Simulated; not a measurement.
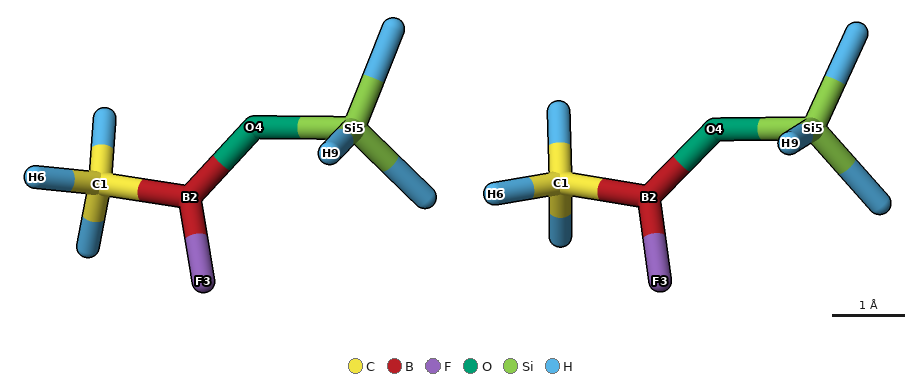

Two geometries of CH$_{6}$BFOSi, drawn at one scale. One is the start of a relaxation, the other its converged end. A stick model, seen at a tilt.

All numbers below come from RKS PBE0-D4/def2-TZVP. Set-up: force threshold 0.005 eV/Å; at most 150 steps.

Q: Which of the two is the end point?

A: The right one is the relaxed one. The start comes from PBE-D4/def2-SVP. An H atom moves most after the best rigid fit: 0.26 Å. Largest moves by element: H 0.26 Å, F 0.05 Å, O 0.04 Å, B 0.03 Å, C 0.03 Å, Si 0.03 Å. Among the contacts that change: O–Si 1.701 → 1.659 Å, H–Si 1.502 → 1.484 Å, C–H 1.110 → 1.094 Å, B–F 1.355 → 1.342 Å. Among the angles between lasting bonds that change: B–O–Si 129.4° → 131.9°. After 22 accepted moves (23 points after the start) the energy has fallen by 5.42 kJ/mol. Largest force component: 0.8 eV/Å at the start, 0.0011 eV/Å at the end. The line search rejected the trial step at point 18 of the run, counted from 0. The forces were under the threshold at step 15 (counted from 0), but the run went on from there.

Cost: a run of the PBE0-D4/def2-TZVP relaxation behind this (11 atoms in its input) took 75 s on 4 threads of Arm Neoverse V1. Launch command: `dft run in.yaml --threads 4 --pin off --events-out ev --progress --plain --max-ram 10444MiB`. The host was shared with other jobs. The program was a development build.
